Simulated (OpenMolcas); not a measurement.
Single-point calculation, with input and output: Si2H6O (part 1 of 2)

- system: Si2H6O, SMILES [SiH3]O[SiH3]
- method: CASPT2/ANO-L-VDZP (OpenMolcas 26.06)

A bond length was changed on purpose from its optimised value.

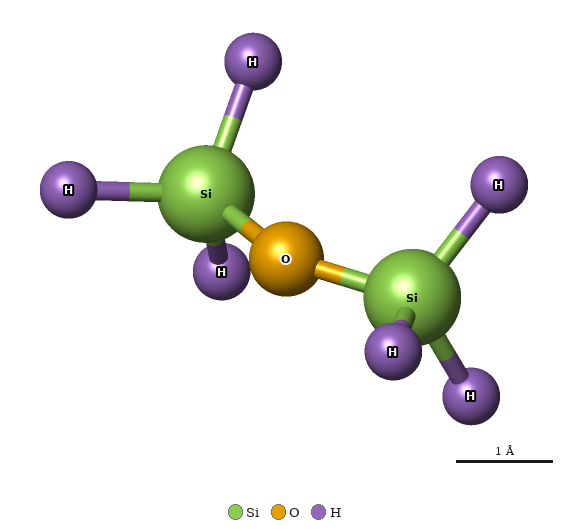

Fig. 1: The structure as given in the input (ball-and-stick view, seen at a tilt). Bond lengths as drawn: H–Si 1.48 to 1.49 Å and O–Si 1.47 to 1.63 Å.

The input:
```
&GATEWAY
Coord
9
angstrom
Si      -0.596672       0.956464      -0.852086
O        0.425550       0.090990      -0.245380
Si       0.775570      -1.038810       0.881750
H       -1.673652       0.130384      -1.458226
H        0.052978       1.776224      -1.902786
H       -1.192552       1.846564       0.178764
H        2.224270      -1.343130       0.800010
H       -0.009310      -2.275600       0.628780
H        0.448290      -0.527870       2.238910
Basis = ANO-L-VDZP
Group = NoSym
RICD
&SEWARD
&RASSCF
FileOrb = $CurrDir/step2.RasOrb
Spin = 1
Nactel = 6 0 0
Inactive = 18
Ras2 = 6
OrbListing = Nothing
OrbAppear = Compact
&CASPT2
Imaginary = 0.2
```

Launch command:
```bash
export MOLCAS_MEM=1860
pymolcas step4.inp > step4.log
```

What the program printed:
```
--- Start Module: gateway ---

                                              &GATEWAY

                       available to each process: 1.9 GB of memory, 1 thread

++    Symmetry information:
      ---------------------

                    Character Table for C1

                             E
                    a        1  x, y, xy, Rz, z, xz, Ry, yz, Rx, I
--

++    Basis set information:
      ----------------------

      Basis set label: SI.ANO-L...4S3P1D.

      Electronic valence basis set:
      ------------------
      Associated Effective Charge  14.000000 au
      Associated Actual Charge     14.000000 au
      Nuclear Model: Point charge

      Shell  nPrim  nBasis  Cartesian Spherical Contaminant
         s      17       4        X
         p      12       3        X
         d       5       1                 X

      Basis set label: O.ANO-L...3S2P1D.

      Electronic valence basis set:
      ------------------
      Associated Effective Charge   8.000000 au
      Associated Actual Charge      8.000000 au
      Nuclear Model: Point charge

      Shell  nPrim  nBasis  Cartesian Spherical Contaminant
         s      14       3        X
         p       9       2        X
         d       4       1                 X

      Basis set label: SI.ANO-L...4S3P1D.

      Electronic valence basis set:
      ------------------
      Associated Effective Charge  14.000000 au
      Associated Actual Charge     14.000000 au
      Nuclear Model: Point charge

      Shell  nPrim  nBasis  Cartesian Spherical Contaminant
         s      17       4        X
         p      12       3        X
         d       5       1                 X

      Basis set label: H.ANO-L...2S1P.

      Electronic valence basis set:
      ------------------
      Associated Effective Charge   1.000000 au
      Associated Actual Charge      1.000000 au
      Nuclear Model: Point charge

      Shell  nPrim  nBasis  Cartesian Spherical Contaminant
         s       8       2        X
         p       4       1        X
--

++    Molecular structure info:
      -------------------------

                    ************************************************
                    **** Cartesian Coordinates / bohr, angstrom ****
                    ************************************************

     Center  Label                x              y              z                     x              y              z
        1      SI1             -1.127547       1.807455      -1.610209             -0.596672       0.956464      -0.852086
        2      O2               0.804173       0.171946      -0.463701              0.425550       0.090990      -0.245380
        3      SI3              1.465615      -1.963066       1.666266              0.775570      -1.038810       0.881750
        4      H4              -3.162744       0.246390      -2.755648             -1.673652       0.130384      -1.458226
        5      H5               0.100114       3.356577      -3.595744              0.052978       1.776224      -1.902786
        6      H6              -2.253597       3.489500       0.337815             -1.192552       1.846564       0.178764
        7      H7               4.203261      -2.538148       1.511800              2.224270      -1.343130       0.800010
        8      H8              -0.017593      -4.300261       1.188222             -0.009310      -2.275600       0.628780
        9      H9               0.847145      -0.997530       4.230927              0.448290      -0.527870       2.238910

                    ***************************************
                    *    InterNuclear Distances / bohr    *
                    ***************************************

               1 SI1           2 O2            3 SI3           4 H4            5 H5            6 H6
    1 SI1      0.000000
    2 O2       2.778653        0.000000
    3 SI3      5.628198        3.087482        0.000000
    4 H4       2.809089        4.582029        6.771759        0.000000
    5 H5       2.801657        4.521866        7.606047        4.585332        0.000000
    6 H6       2.809282        4.582417        6.732592        4.573163        4.585904        0.000000
    7 H7       7.553060        4.775041        2.801658        8.956718        8.813093        8.910768
    8 H8       6.809362        4.837849        2.809076        6.791032        9.029250        8.148821
    9 H9       6.773937        4.838290        2.809315        8.150998        8.987385        6.701071

               7 H7            8 H8            9 H9
    7 H7       0.000000
    8 H8       4.585342        0.000000
    9 H9       4.585921        4.573167        0.000000

                    *******************************************
                    *    InterNuclear Distances / angstrom    *
                    *******************************************

               1 SI1           2 O2            3 SI3           4 H4            5 H5            6 H6
    1 SI1      0.000000
    2 O2       1.470400        0.000000
    3 SI3      2.978314        1.633825        0.000000
    4 H4       1.486506        2.424705        3.583461        0.000000
    5 H5       1.482573        2.392868        4.024947        2.426453        0.000000
    6 H6       1.486608        2.424911        3.562734        2.420014        2.426756        0.000000
    7 H7       3.996907        2.526843        1.482573        4.739691        4.663688        4.715376
    8 H8       3.603359        2.560080        1.486499        3.593659        4.778073        4.312170
    9 H9       3.584613        2.560313        1.486625        4.313322        4.755919        3.546054

               7 H7            8 H8            9 H9
    7 H7       0.000000
    8 H8       2.426458        0.000000
    9 H9       2.426765        2.420016        0.000000

                    **************************************
                    *    Valence Bond Angles / degree    *
                    **************************************
                          Atom centers                 Phi
                      2 O2       1 SI1      4 H4       110.17
                      2 O2       1 SI1      5 H5       108.25
                      2 O2       1 SI1      6 H6       110.18
                      4 H4       1 SI1      5 H5       109.62
                      4 H4       1 SI1      6 H6       108.97
                      5 H5       1 SI1      6 H6       109.63
                      7 H7       3 SI3      8 H8       109.62
                      7 H7       3 SI3      9 H9       109.63
                      8 H8       3 SI3      9 H9       108.97
--

            Nuclear Potential Energy            165.95418853 au

--- Stop Module: gateway /rc=_RC_ALL_IS_WELL_ ---
--- Module gateway spent 1 second ---

--- Start Module: seward ---

                                              &SEWARD

                       available to each process: 1.9 GB of memory, 1 thread

               SEWARD will generate:
                  Multipole Moment integrals up to order  2
                  Kinetic Energy integrals
                  Nuclear Attraction integrals (point charge)
                  One-Electron Hamiltonian integrals
                  Velocity integrals
                  Orbital angular momentum around (  0.2825  -0.0302  -0.0631 )
                  Velocity quadrupole around (  0.2825  -0.0302  -0.0631 )
                  RI decomposed two-electron repulsion integrals stored Cholesky style
                   - acCD auxiliary basis
                   - CD Threshold:   1.00E-04

                   Integrals are discarded if absolute value <: 1.00E-14
                   Integral cutoff threshold is set to       <: 1.00E-16

            Nuclear Potential Energy            165.95418853 au

      Basis set specifications :
      Symmetry species         a
      Basis functions           80

--- Stop Module: seward /rc=_RC_ALL_IS_WELL_ ---
--- Module seward spent 1 second ---

--- Start Module: rasscf ---

                                              &RASSCF

                       available to each process: 1.9 GB of memory, 1 thread

      Header of the ONEINT file:
      --------------------------

      OrdInt status: non-squared

      Cartesian coordinates in angstrom:
      -----------------------------------------------------
      No.  Label        X            Y            Z
      -----------------------------------------------------
       1   SI1       -0.59667200   0.95646400  -0.85208600
       2   O2         0.42555000   0.09099000  -0.24538000
       3   SI3        0.77557000  -1.03881000   0.88175000
       4   H4        -1.67365200   0.13038400  -1.45822600
       5   H5         0.05297800   1.77622400  -1.90278600
       6   H6        -1.19255200   1.84656400   0.17876400
       7   H7         2.22427000  -1.34313000   0.80001000
       8   H8        -0.00931000  -2.27560000   0.62878000
       9   H9         0.44829000  -0.52787000   2.23891000
      -----------------------------------------------------
      Nuclear repulsion energy =  165.95418853

++    Wave function specifications:
      -----------------------------

      Number of closed shell electrons          36
      Number of electrons in active shells       6
      Max number of holes in RAS1 space          0
      Max nr of electrons in RAS3 space          0
      Number of inactive orbitals               18
      Number of active orbitals                  6
      Number of secondary orbitals              56
      Spin quantum number                      0.0
      State symmetry                             1
--

++    Orbital specifications:
      -----------------------

      Symmetry species                           1
                                                 a
      Frozen orbitals                            0
      Inactive orbitals                         18
      Active orbitals                            6
      RAS1 orbitals                              0
      RAS2 orbitals                              6
      RAS3 orbitals                              0
      Secondary orbitals                        56
      Deleted orbitals                           0
      Number of basis functions                 80
--

++    CI expansion specifications:
      ----------------------------

      Number of CSFs                           175
      Number of spin combinations              210
      Number of determinants                   400
      Number of root(s) required                 1
      Root chosen for geometry opt.              1
      CI root used                               1

      highest root included in the CI            1
      max. size of the explicit Hamiltonian    175
--

++    Optimization specifications:
      ----------------------------

      RASSCF algorithm: LK RI/DF
      Maximum number of macro iterations       200
      Maximum number of SX iterations          100
      Threshold for RASSCF energy            1.000E-08
      Threshold for max MO rotation          1.000E-01
      Threshold for max BLB element          1.000E-04
      Level shift parameter                  5.000E-01
      Make Quasi-Newton update
--

      The MO-coefficients are taken from the file:
      step2.RasOrb
      Title: RASSCF average (pseudo-natural) orbitals

      Total molecular charge    0.00

      ************************************************************************************************************************
      *                                            Wave function control section                                             *
      ************************************************************************************************************************

                                         RASSCF iterations: Energy and convergence statistics
                                         ----------------------------------------------------
```

Timing: the OpenMolcas run behind this (9 atoms in its input) took 9 s of wall time on one thread of Arm Neoverse V1. The host was shared with other jobs.
